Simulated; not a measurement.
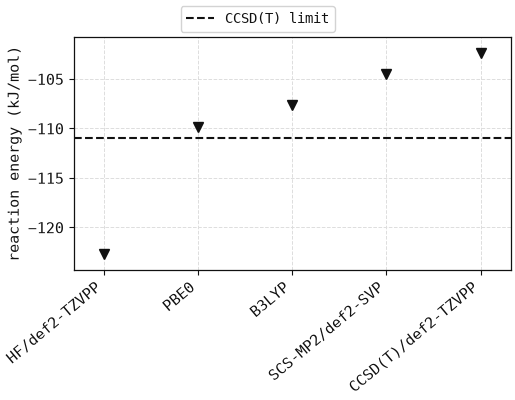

Electronic reaction energy of CH₇NOSi (N[SiH2]CO) + HI (I) → SiNH₄I (N[SiH2]I) + CH₄O (CO) (SMILES in brackets) at several levels (functionals in def2-TZVPP unless a basis is named), isolated molecules at PBE0-D4 triple-zeta geometries, minima by their frequencies, no zero-point or thermal terms. The line is frozen-core CCSD(T) at the basis limit (MP2 extrapolated from triple and quadruple zeta, plus CCSD(T) less MP2 in a smaller set). The distance of SCS-MP2/def2-SVP and CCSD(T)/def2-TZVPP to the limit includes basis error. Core potentials past Kr. The limit lies 8.5 kJ/mol from CCSD(T)/def2-TZVPP, so the line itself is uncertain by a part of that.

**What range do the values span, the line included?**

From −122.7 kJ/mol (HF/def2-TZVPP) to −102.4 kJ/mol (CCSD(T)/def2-TZVPP).

**Give the values.**

```tsv
level	kJ/mol	less CCSD(T) limit
HF/def2-TZVPP	−122.7	−11.8
PBE0	−109.9	1.1
B3LYP	−107.7	3.3
SCS-MP2/def2-SVP	−104.5	6.4
CCSD(T)/def2-TZVPP	−102.4	8.5
CCSD(T) limit	−110.9	0.0
```

Known limits of this run: outer-core shells are correlated without core-valence functions, which makes the correlated values less sure; spin-orbit coupling is left out, and with I it can shift these values; one conformer of each flexible molecule.
